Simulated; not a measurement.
# Molecular dynamics, with input and output: CH6BBr (part 1 of 3)

CH6BBr, computed with UKS B3LYP/def2-SVP.

It belongs to a series of runs on one base structure; here: dynamics from the highest image of the converged band. Figures and captions count atoms from 1; the log counts them from 0 in places.

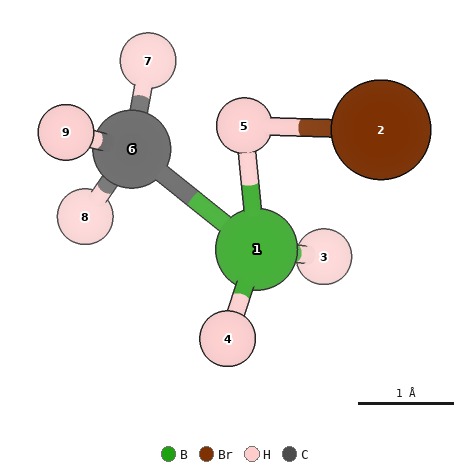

*The input geometry (ball-and-stick view, seen at a tilt; atoms are numbered from 1 in the order of the input).*

### Input
```yaml
crystal:
  periodic: [false, false, false]
  atoms:
    - { symbol: B, position_ang: [-0.265433, -0.818402, 0.00571] }
    - { symbol: Br, position_ang: [0.635253, -0.836293, -2.148222] }
    - { symbol: H, position_ang: [-1.430312, -1.002614, -0.208082] }
    - { symbol: H, position_ang: [0.436958, -1.602151, 0.579167] }
    - { symbol: H, position_ang: [0.391129, 0.161598, -0.818123] }
    - { symbol: C, position_ang: [0.052188, 0.786573, 0.480705] }
    - { symbol: H, position_ang: [-0.490279, 1.601239, -0.020542] }
    - { symbol: H, position_ang: [-0.426004, 0.633242, 1.465482] }
    - { symbol: H, position_ang: [1.096601, 1.076807, 0.663805] }
magnetization:
  spin_polarized: true
basis:
  gaussian: { orbitals: def2-SVP }
hamiltonian:
  xc: b3lyp
md:
  timestep: 0.5
  n_steps: 200
  ensemble: nve
  temperature: 100.0
  initial_velocities: maxwell_boltzmann
  seed: 10901
```

Machine: 2 threads of AMD EPYC (Zen 3), 16 GiB of memory available, shared host.

Launched with:
```bash
dft run input.yaml --threads 2 --pin off --max-ram 3072MiB --backend cpu --events-out ev --progress --plain --runs-dir out
```

### What the program printed
```
Engine: dft, x86_64-unknown-linux-gnu
Functional definition: B3LYP
  parameter a0 = 0.2
  parameter ax = 0.72
  parameter ac = 0.81
  exchange = (1 - a0 - ax)*slater_x + ax*b88_x + a0*exact_x
  correlation = (1 - ac)*vwn_rpa_c + ac*lyp_c
987 factors; integrals over basis functions are off by at most 2.8e-4 eV
mean field evaluation 1: about -71842.5862 eV, gradient 3.0e1 eV
mean field evaluation 2: about -71837.6391 eV, gradient 4.1e1 eV
mean field evaluation 4: about -71847.4976 eV, gradient 1.9e0 eV
mean field evaluation 8: about -71847.5264 eV, gradient 7.2e-2 eV
mean field evaluation 16: about -71847.5264 eV, gradient 2.9e-5 eV
mean field -71847.52639439 eV, -2640.3478949913 hartree, gradient 2.9e-5 eV, S^2 0.000000; 0 other end points of the search recorded, 0 dependent functions left out
the calculation of the forces begins
reference -71847.52662987 eV, -2640.3479036451 hartree; 26, 26 occupied and 64, 64 virtual orbitals, 987 factors
md step     0: t =     0.00 fs  T =   100.0 K  F+E_penalty+E_count = -71847.52639439 eV  E_kin = 0.090482 eV  conserved = -71847.43591239 eV  (27 SCF iters)
these checks for a lower state are left out or cut short: starts, cluster_reference, orbital_swaps, neighbouring_geometries, increment
987 factors; integrals over basis functions are off by at most 2.9e-4 eV
mean field -71847.52457985 eV, -2640.3478283082 hartree, gradient 1.1e-5 eV, S^2 0.000000; 0 other end points of the search recorded, 0 dependent functions left out
the calculation of the forces begins
reference -71847.52481510 eV, -2640.3478369536 hartree; 26, 26 occupied and 64, 64 virtual orbitals, 987 factors
md step     1: t =     0.50 fs  T =    98.0 K  F+E_penalty+E_count = -71847.52457985 eV  E_kin = 0.088686 eV  conserved = -71847.43589401 eV  (30 SCF iters)
[... from here on the SCF iterations and repeated set-up lines of each step are left out, up to the last step ...]
md step     2: t =     1.00 fs  T =    92.7 K  F+E_penalty+E_count = -71847.51974839 eV  E_kin = 0.083913 eV  conserved = -71847.43583532 eV  (30 SCF iters)
md step     3: t =     1.50 fs  T =    85.2 K  F+E_penalty+E_count = -71847.51284819 eV  E_kin = 0.077094 eV  conserved = -71847.43575372 eV  (30 SCF iters)
md step     4: t =     2.00 fs  T =    76.8 K  F+E_penalty+E_count = -71847.50518637 eV  E_kin = 0.069512 eV  conserved = -71847.43567410 eV  (30 SCF iters)
md step     5: t =     2.50 fs  T =    69.0 K  F+E_penalty+E_count = -71847.49804259 eV  E_kin = 0.062423 eV  conserved = -71847.43561958 eV  (30 SCF iters)
md step     6: t =     3.00 fs  T =    62.7 K  F+E_penalty+E_count = -71847.49230647 eV  E_kin = 0.056703 eV  conserved = -71847.43560372 eV  (30 SCF iters)
md step     7: t =     3.50 fs  T =    58.2 K  F+E_penalty+E_count = -71847.48826514 eV  E_kin = 0.052640 eV  conserved = -71847.43562515 eV  (30 SCF iters)
md step     8: t =     4.00 fs  T =    55.2 K  F+E_penalty+E_count = -71847.48561781 eV  E_kin = 0.049948 eV  conserved = -71847.43566984 eV  (30 SCF iters)
md step     9: t =     4.50 fs  T =    53.0 K  F+E_penalty+E_count = -71847.48369811 eV  E_kin = 0.047983 eV  conserved = -71847.43571560 eV  (25 SCF iters)
md step    10: t =     5.00 fs  T =    50.9 K  F+E_penalty+E_count = -71847.48181501 eV  E_kin = 0.046073 eV  conserved = -71847.43574152 eV  (25 SCF iters)
md step    11: t =     5.50 fs  T =    48.5 K  F+E_penalty+E_count = -71847.47957856 eV  E_kin = 0.043844 eV  conserved = -71847.43573482 eV  (24 SCF iters)
md step    12: t =     6.00 fs  T =    45.8 K  F+E_penalty+E_count = -71847.47709937 eV  E_kin = 0.041404 eV  conserved = -71847.43569535 eV  (24 SCF iters)
md step    13: t =     6.50 fs  T =    43.5 K  F+E_penalty+E_count = -71847.47499788 eV  E_kin = 0.039364 eV  conserved = -71847.43563427 eV  (23 SCF iters)
md step    14: t =     7.00 fs  T =    42.7 K  F+E_penalty+E_count = -71847.47422992 eV  E_kin = 0.038659 eV  conserved = -71847.43557086 eV  (24 SCF iters)
md step    15: t =     7.50 fs  T =    44.5 K  F+E_penalty+E_count = -71847.47578620 eV  E_kin = 0.040260 eV  conserved = -71847.43552626 eV  (24 SCF iters)
md step    16: t =     8.00 fs  T =    49.6 K  F+E_penalty+E_count = -71847.48036404 eV  E_kin = 0.044848 eV  conserved = -71847.43551594 eV  (24 SCF iters)
md step    17: t =     8.50 fs  T =    58.1 K  F+E_penalty+E_count = -71847.48812038 eV  E_kin = 0.052575 eV  conserved = -71847.43554572 eV  (23 SCF iters)
md step    18: t =     9.00 fs  T =    69.6 K  F+E_penalty+E_count = -71847.49858187 eV  E_kin = 0.062972 eV  conserved = -71847.43560940 eV  (25 SCF iters)
md step    19: t =     9.50 fs  T =    82.9 K  F+E_penalty+E_count = -71847.51074040 eV  E_kin = 0.075049 eV  conserved = -71847.43569128 eV  (25 SCF iters)
md step    20: t =    10.00 fs  T =    96.7 K  F+E_penalty+E_count = -71847.52329808 eV  E_kin = 0.087527 eV  conserved = -71847.43577128 eV  (28 SCF iters)
md step    21: t =    10.50 fs  T =   109.6 K  F+E_penalty+E_count = -71847.53498374 eV  E_kin = 0.099153 eV  conserved = -71847.43583050 eV  (25 SCF iters)
md step    22: t =    11.00 fs  T =   120.5 K  F+E_penalty+E_count = -71847.54485132 eV  E_kin = 0.108995 eV  conserved = -71847.43585612 eV  (23 SCF iters)
md step    23: t =    11.50 fs  T =   128.9 K  F+E_penalty+E_count = -71847.55248240 eV  E_kin = 0.116638 eV  conserved = -71847.43584447 eV  (24 SCF iters)
md step    24: t =    12.00 fs  T =   135.1 K  F+E_penalty+E_count = -71847.55804549 eV  E_kin = 0.122244 eV  conserved = -71847.43580165 eV  (24 SCF iters)
md step    25: t =    12.50 fs  T =   139.8 K  F+E_penalty+E_count = -71847.56220092 eV  E_kin = 0.126459 eV  conserved = -71847.43574172 eV  (25 SCF iters)
md step    26: t =    13.00 fs  T =   143.9 K  F+E_penalty+E_count = -71847.56588210 eV  E_kin = 0.130199 eV  conserved = -71847.43568265 eV  (25 SCF iters)
md step    27: t =    13.50 fs  T =   148.5 K  F+E_penalty+E_count = -71847.57001963 eV  E_kin = 0.134380 eV  conserved = -71847.43563943 eV  (25 SCF iters)
md step    28: t =    14.00 fs  T =   154.4 K  F+E_penalty+E_count = -71847.57530140 eV  E_kin = 0.139681 eV  conserved = -71847.43562078 eV  (25 SCF iters)
md step    29: t =    14.50 fs  T =   161.8 K  F+E_penalty+E_count = -71847.58203974 eV  E_kin = 0.146414 eV  conserved = -71847.43562600 eV  (25 SCF iters)
md step    30: t =    15.00 fs  T =   170.8 K  F+E_penalty+E_count = -71847.59018165 eV  E_kin = 0.154535 eV  conserved = -71847.43564691 eV  (24 SCF iters)
md step    31: t =    15.50 fs  T =   181.0 K  F+E_penalty+E_count = -71847.59943389 eV  E_kin = 0.163761 eV  conserved = -71847.43567254 eV  (24 SCF iters)
md step    32: t =    16.00 fs  T =   192.0 K  F+E_penalty+E_count = -71847.60943405 eV  E_kin = 0.173740 eV  conserved = -71847.43569415 eV  (29 SCF iters)
md step    33: t =    16.50 fs  T =   203.6 K  F+E_penalty+E_count = -71847.61988936 eV  E_kin = 0.184181 eV  conserved = -71847.43570840 eV  (28 SCF iters)
md step    34: t =    17.00 fs  T =   215.4 K  F+E_penalty+E_count = -71847.63063038 eV  E_kin = 0.194912 eV  conserved = -71847.43571857 eV  (29 SCF iters)
md step    35: t =    17.50 fs  T =   227.5 K  F+E_penalty+E_count = -71847.64156597 eV  E_kin = 0.205834 eV  conserved = -71847.43573197 eV  (29 SCF iters)
md step    36: t =    18.00 fs  T =   239.6 K  F+E_penalty+E_count = -71847.65257383 eV  E_kin = 0.216818 eV  conserved = -71847.43575603 eV  (29 SCF iters)
md step    37: t =    18.50 fs  T =   251.5 K  F+E_penalty+E_count = -71847.66339037 eV  E_kin = 0.227598 eV  conserved = -71847.43579263 eV  (29 SCF iters)
md step    38: t =    19.00 fs  T =   262.8 K  F+E_penalty+E_count = -71847.67357821 eV  E_kin = 0.237743 eV  conserved = -71847.43583551 eV  (29 SCF iters)
md step    39: t =    19.50 fs  T =   272.7 K  F+E_penalty+E_count = -71847.68262061 eV  E_kin = 0.246751 eV  conserved = -71847.43586956 eV  (29 SCF iters)
md step    40: t =    20.00 fs  T =   281.0 K  F+E_penalty+E_count = -71847.69014073 eV  E_kin = 0.254264 eV  conserved = -71847.43587636 eV  (28 SCF iters)
md step    41: t =    20.50 fs  T =   287.7 K  F+E_penalty+E_count = -71847.69616718 eV  E_kin = 0.260324 eV  conserved = -71847.43584359 eV  (28 SCF iters)
md step    42: t =    21.00 fs  T =   293.5 K  F+E_penalty+E_count = -71847.70131165 eV  E_kin = 0.265539 eV  conserved = -71847.43577274 eV  (26 SCF iters)
md step    43: t =    21.50 fs  T =   299.6 K  F+E_penalty+E_count = -71847.70673433 eV  E_kin = 0.271051 eV  conserved = -71847.43568312 eV  (29 SCF iters)
md step    44: t =    22.00 fs  T =   307.5 K  F+E_penalty+E_count = -71847.71384881 eV  E_kin = 0.278243 eV  conserved = -71847.43560623 eV  (28 SCF iters)
md step    45: t =    22.50 fs  T =   318.6 K  F+E_penalty+E_count = -71847.72385210 eV  E_kin = 0.288280 eV  conserved = -71847.43557252 eV  (28 SCF iters)
md step    46: t =    23.00 fs  T =   333.4 K  F+E_penalty+E_count = -71847.73727322 eV  E_kin = 0.301675 eV  conserved = -71847.43559775 eV  (29 SCF iters)
md step    47: t =    23.50 fs  T =   351.5 K  F+E_penalty+E_count = -71847.75374048 eV  E_kin = 0.318064 eV  conserved = -71847.43567666 eV  (29 SCF iters)
md step    48: t =    24.00 fs  T =   371.6 K  F+E_penalty+E_count = -71847.77206125 eV  E_kin = 0.336274 eV  conserved = -71847.43578706 eV  (30 SCF iters)
md step    49: t =    24.50 fs  T =   392.0 K  F+E_penalty+E_count = -71847.79055841 eV  E_kin = 0.354659 eV  conserved = -71847.43589970 eV  (30 SCF iters)
md step    50: t =    25.00 fs  T =   410.6 K  F+E_penalty+E_count = -71847.80751607 eV  E_kin = 0.371528 eV  conserved = -71847.43598849 eV  (30 SCF iters)
md step    51: t =    25.50 fs  T =   426.1 K  F+E_penalty+E_count = -71847.82158816 eV  E_kin = 0.385553 eV  conserved = -71847.43603547 eV  (30 SCF iters)
md step    52: t =    26.00 fs  T =   437.7 K  F+E_penalty+E_count = -71847.83208643 eV  E_kin = 0.396055 eV  conserved = -71847.43603163 eV  (27 SCF iters)
md step    53: t =    26.50 fs  T =   445.6 K  F+E_penalty+E_count = -71847.83912295 eV  E_kin = 0.403145 eV  conserved = -71847.43597814 eV  (27 SCF iters)
md step    54: t =    27.00 fs  T =   450.6 K  F+E_penalty+E_count = -71847.84360047 eV  E_kin = 0.407716 eV  conserved = -71847.43588417 eV  (26 SCF iters)
md step    55: t =    27.50 fs  T =   454.6 K  F+E_penalty+E_count = -71847.84706263 eV  E_kin = 0.411295 eV  conserved = -71847.43576725 eV  (28 SCF iters)
md step    56: t =    28.00 fs  T =   459.5 K  F+E_penalty+E_count = -71847.85141388 eV  E_kin = 0.415764 eV  conserved = -71847.43565032 eV  (29 SCF iters)
md step    57: t =    28.50 fs  T =   467.5 K  F+E_penalty+E_count = -71847.85854904 eV  E_kin = 0.422991 eV  conserved = -71847.43555816 eV  (29 SCF iters)
md step    58: t =    29.00 fs  T =   480.1 K  F+E_penalty+E_count = -71847.86995490 eV  E_kin = 0.434442 eV  conserved = -71847.43551263 eV  (29 SCF iters)
md step    59: t =    29.50 fs  T =   498.3 K  F+E_penalty+E_count = -71847.88636457 eV  E_kin = 0.450838 eV  conserved = -71847.43552643 eV  (29 SCF iters)
md step    60: t =    30.00 fs  T =   521.6 K  F+E_penalty+E_count = -71847.90755171 eV  E_kin = 0.471952 eV  conserved = -71847.43559980 eV  (29 SCF iters)
md step    61: t =    30.50 fs  T =   548.8 K  F+E_penalty+E_count = -71847.93232372 eV  E_kin = 0.496604 eV  conserved = -71847.43571952 eV  (27 SCF iters)
md step    62: t =    31.00 fs  T =   577.9 K  F+E_penalty+E_count = -71847.95872850 eV  E_kin = 0.522867 eV  conserved = -71847.43586148 eV  (29 SCF iters)
md step    63: t =    31.50 fs  T =   606.1 K  F+E_penalty+E_count = -71847.98443605 eV  E_kin = 0.548441 eV  conserved = -71847.43599554 eV  (29 SCF iters)
md step    64: t =    32.00 fs  T =   631.2 K  F+E_penalty+E_count = -71848.00721914 eV  E_kin = 0.571128 eV  conserved = -71847.43609084 eV  (29 SCF iters)
md step    65: t =    32.50 fs  T =   651.3 K  F+E_penalty+E_count = -71848.02544498 eV  E_kin = 0.589324 eV  conserved = -71847.43612130 eV  (29 SCF iters)
md step    66: t =    33.00 fs  T =   665.8 K  F+E_penalty+E_count = -71848.03848017 eV  E_kin = 0.602406 eV  conserved = -71847.43607394 eV  (29 SCF iters)
md step    67: t =    33.50 fs  T =   675.2 K  F+E_penalty+E_count = -71848.04688412 eV  E_kin = 0.610927 eV  conserved = -71847.43595743 eV  (29 SCF iters)
md step    68: t =    34.00 fs  T =   681.3 K  F+E_penalty+E_count = -71848.05227830 eV  E_kin = 0.616474 eV  conserved = -71847.43580405 eV  (29 SCF iters)
md step    69: t =    34.50 fs  T =   686.5 K  F+E_penalty+E_count = -71848.05686137 eV  E_kin = 0.621199 eV  conserved = -71847.43566234 eV  (29 SCF iters)
md step    70: t =    35.00 fs  T =   693.1 K  F+E_penalty+E_count = -71848.06267965 eV  E_kin = 0.627098 eV  conserved = -71847.43558167 eV  (29 SCF iters)
md step    71: t =    35.50 fs  T =   702.1 K  F+E_penalty+E_count = -71848.07088974 eV  E_kin = 0.635297 eV  conserved = -71847.43559316 eV  (29 SCF iters)
md step    72: t =    36.00 fs  T =   713.5 K  F+E_penalty+E_count = -71848.08129615 eV  E_kin = 0.645600 eV  conserved = -71847.43569620 eV  (29 SCF iters)
md step    73: t =    36.50 fs  T =   725.6 K  F+E_penalty+E_count = -71848.09236740 eV  E_kin = 0.656510 eV  conserved = -71847.43585720 eV  (29 SCF iters)
md step    74: t =    37.00 fs  T =   735.8 K  F+E_penalty+E_count = -71848.10174670 eV  E_kin = 0.665724 eV  conserved = -71847.43602256 eV  (29 SCF iters)
md step    75: t =    37.50 fs  T =   741.5 K  F+E_penalty+E_count = -71848.10705678 eV  E_kin = 0.670917 eV  conserved = -71847.43613981 eV  (29 SCF iters)
md step    76: t =    38.00 fs  T =   741.0 K  F+E_penalty+E_count = -71848.10668468 eV  E_kin = 0.670508 eV  conserved = -71847.43617622 eV  (29 SCF iters)
md step    77: t =    38.50 fs  T =   734.0 K  F+E_penalty+E_count = -71848.10027235 eV  E_kin = 0.664146 eV  conserved = -71847.43612675 eV  (29 SCF iters)
md step    78: t =    39.00 fs  T =   721.4 K  F+E_penalty+E_count = -71848.08878518 eV  E_kin = 0.652773 eV  conserved = -71847.43601195 eV  (26 SCF iters)
md step    79: t =    39.50 fs  T =   705.5 K  F+E_penalty+E_count = -71848.07419574 eV  E_kin = 0.638329 eV  conserved = -71847.43586645 eV  (26 SCF iters)
md step    80: t =    40.00 fs  T =   688.8 K  F+E_penalty+E_count = -71848.05894371 eV  E_kin = 0.623217 eV  conserved = -71847.43572677 eV  (27 SCF iters)
md step    81: t =    40.50 fs  T =   673.9 K  F+E_penalty+E_count = -71848.04535999 eV  E_kin = 0.609738 eV  conserved = -71847.43562184 eV  (26 SCF iters)
md step    82: t =    41.00 fs  T =   662.7 K  F+E_penalty+E_count = -71848.03520745 eV  E_kin = 0.599640 eV  conserved = -71847.43556718 eV  (26 SCF iters)
md step    83: t =    41.50 fs  T =   656.3 K  F+E_penalty+E_count = -71848.02942548 eV  E_kin = 0.593861 eV  conserved = -71847.43556482 eV  (26 SCF iters)
md step    84: t =    42.00 fs  T =   654.8 K  F+E_penalty+E_count = -71848.02808784 eV  E_kin = 0.592481 eV  conserved = -71847.43560686 eV  (26 SCF iters)
md step    85: t =    42.50 fs  T =   657.4 K  F+E_penalty+E_count = -71848.03052691 eV  E_kin = 0.594849 eV  conserved = -71847.43567825 eV  (30 SCF iters)
md step    86: t =    43.00 fs  T =   662.9 K  F+E_penalty+E_count = -71848.03556314 eV  E_kin = 0.599800 eV  conserved = -71847.43576303 eV  (29 SCF iters)
md step    87: t =    43.50 fs  T =   669.7 K  F+E_penalty+E_count = -71848.04176871 eV  E_kin = 0.605924 eV  conserved = -71847.43584515 eV  (30 SCF iters)
md step    88: t =    44.00 fs  T =   676.2 K  F+E_penalty+E_count = -71848.04772527 eV  E_kin = 0.611815 eV  conserved = -71847.43591072 eV  (30 SCF iters)
md step    89: t =    44.50 fs  T =   681.1 K  F+E_penalty+E_count = -71848.05224481 eV  E_kin = 0.616294 eV  conserved = -71847.43595090 eV  (30 SCF iters)
md step    90: t =    45.00 fs  T =   683.6 K  F+E_penalty+E_count = -71848.05452980 eV  E_kin = 0.618571 eV  conserved = -71847.43595865 eV  (30 SCF iters)
md step    91: t =    45.50 fs  T =   683.4 K  F+E_penalty+E_count = -71848.05427840 eV  E_kin = 0.618347 eV  conserved = -71847.43593182 eV  (30 SCF iters)
md step    92: t =    46.00 fs  T =   680.6 K  F+E_penalty+E_count = -71848.05171977 eV  E_kin = 0.615847 eV  conserved = -71847.43587288 eV  (29 SCF iters)
md step    93: t =    46.50 fs  T =   676.1 K  F+E_penalty+E_count = -71848.04757418 eV  E_kin = 0.611784 eV  conserved = -71847.43579047 eV  (29 SCF iters)
md step    94: t =    47.00 fs  T =   671.1 K  F+E_penalty+E_count = -71848.04292086 eV  E_kin = 0.607220 eV  conserved = -71847.43570056 eV  (30 SCF iters)
md step    95: t =    47.50 fs  T =   666.8 K  F+E_penalty+E_count = -71848.03896382 eV  E_kin = 0.603340 eV  conserved = -71847.43562408 eV  (28 SCF iters)
md step    96: t =    48.00 fs  T =   664.4 K  F+E_penalty+E_count = -71848.03672146 eV  E_kin = 0.601138 eV  conserved = -71847.43558298 eV  (29 SCF iters)
md step    97: t =    48.50 fs  T =   664.4 K  F+E_penalty+E_count = -71848.03671402 eV  E_kin = 0.601123 eV  conserved = -71847.43559108 eV  (30 SCF iters)
md step    98: t =    49.00 fs  T =   666.6 K  F+E_penalty+E_count = -71848.03877326 eV  E_kin = 0.603127 eV  conserved = -71847.43564650 eV  (31 SCF iters)
md step    99: t =    49.50 fs  T =   670.1 K  F+E_penalty+E_count = -71848.04207682 eV  E_kin = 0.606345 eV  conserved = -71847.43573137 eV  (28 SCF iters)
md step   100: t =    50.00 fs  T =   673.7 K  F+E_penalty+E_count = -71848.04541123 eV  E_kin = 0.609592 eV  conserved = -71847.43581908 eV  (30 SCF iters)
md step   101: t =    50.50 fs  T =   676.0 K  F+E_penalty+E_count = -71848.04755514 eV  E_kin = 0.611669 eV  conserved = -71847.43588613 eV  (30 SCF iters)
md step   102: t =    51.00 fs  T =   676.0 K  F+E_penalty+E_count = -71848.04762026 eV  E_kin = 0.611701 eV  conserved = -71847.43591937 eV  (30 SCF iters)
md step   103: t =    51.50 fs  T =   673.4 K  F+E_penalty+E_count = -71848.04523870 eV  E_kin = 0.609321 eV  conserved = -71847.43591793 eV  (30 SCF iters)
md step   104: t =    52.00 fs  T =   668.3 K  F+E_penalty+E_count = -71848.04057353 eV  E_kin = 0.604684 eV  conserved = -71847.43588907 eV  (31 SCF iters)
md step   105: t =    52.50 fs  T =   661.3 K  F+E_penalty+E_count = -71848.03420620 eV  E_kin = 0.598363 eV  conserved = -71847.43584328 eV  (30 SCF iters)
md step   106: t =    53.00 fs  T =   653.4 K  F+E_penalty+E_count = -71848.02697245 eV  E_kin = 0.591182 eV  conserved = -71847.43579083 eV  (31 SCF iters)
md step   107: t =    53.50 fs  T =   645.5 K  F+E_penalty+E_count = -71848.01979931 eV  E_kin = 0.584059 eV  conserved = -71847.43574043 eV  (30 SCF iters)
```

Timing: the B3LYP/def2-SVP dynamics run behind this (9 atoms in its input) needed 12 min (wall time) on 2 threads of AMD EPYC 7R13 (Zen 3). The machine was shared, so the time is rough. The program was a development build.
